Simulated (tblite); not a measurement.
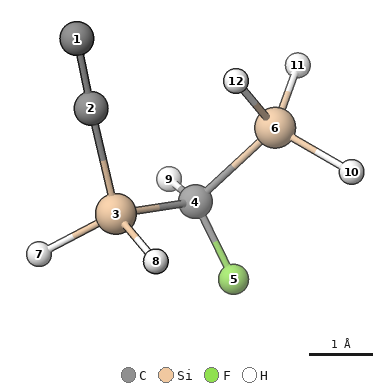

This is the input geometry for a relaxation of C3H6FSi2 (multiplicity 2). A ball-and-stick model, seen at a tilt.

All numbers below come from tblite 0.8.0, GFN2-xTB geometry optimisation, gas phase.

```xyz
12

C    -1.0984    2.7099   -0.7265
C    -1.2404    1.5533   -0.4150
Si   -1.4164   -0.1898    0.0921
C     0.1779   -1.0250   -0.3690
F     0.2289   -2.1987    0.3752
Si    1.5303    0.1049    0.2648
H    -2.5876   -0.7530   -0.5660
H    -1.5325   -0.2764    1.5539
H     0.2761   -1.2208   -1.4533
H     2.1351   -0.4039    1.5187
H     2.5775    0.2505   -0.7569
H     0.9507    1.4483    0.4560
```

Where does the relaxation end?

The atom that moves furthest after the best rigid fit is H11 (1.07 Å). By element the largest moves are H 1.07 Å, C 0.67 Å, F 0.56 Å, Si 0.26 Å. Some distances before and after: Si3–Si6 2.966 → 3.292 Å, Si3–C4 1.858 → 1.927 Å, C4–Si6 1.873 → 1.922 Å, C2–Si3 1.824 → 1.866 Å. Bond angles that change, for instance: Si3–C4–Si6 105.3° → 117.6°, F5–C4–H9 111.8° → 104.8°, H11–Si6–H12 106.2° → 112.1°. Among other motions, groups turn about C4–Si6 by about 50°. After 118 geometry steps the energy has fallen by 0.462 eV.

History of the run:

```tsv
step	E − E(0), eV
0	0.0000
1	-0.0711
2	-0.1582
3	-0.1956
4	-0.2423
5	-0.2579
6	-0.2712
7	-0.2812
8	-0.2969
9	-0.3156
10	-0.3333
16	-0.3862
21	-0.4008
27	-0.4087
33	-0.4117
38	-0.4140
44	-0.4216
50	-0.4277
55	-0.4357
61	-0.4430
67	-0.4494
73	-0.4520
78	-0.4529
84	-0.4535
90	-0.4550
95	-0.4568
101	-0.4582
107	-0.4605
112	-0.4615
118	-0.4616
```

The structure at the end:

```xyz
12

C    -1.7658    2.7009   -0.7419
C    -1.5790    1.5676   -0.3938
Si   -1.4973   -0.1918    0.2231
C     0.2154   -0.7762   -0.4381
F     0.2873   -2.1523   -0.1809
Si    1.7850    0.0516    0.3016
H    -2.5767   -0.9877   -0.3674
H    -1.5245   -0.2195    1.6872
H     0.2315   -0.6951   -1.5305
H     1.7434   -0.1382    1.7510
H     2.9518   -0.6221   -0.2668
H     1.7301    1.4621   -0.0696
```

After the run, drawn alike:

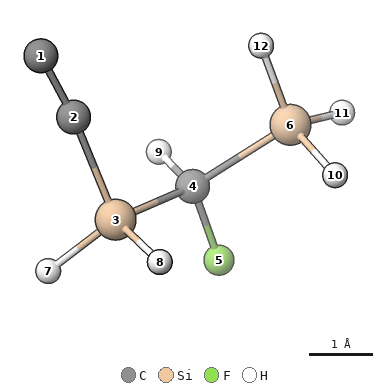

Run time: the GFN2-xTB geometry optimisation behind this (12 atoms in its input) needed 0.71 s of wall time on one thread of Arm Neoverse V1, with a peak memory of 0.18 GiB. The host was shared, so the time is rough.
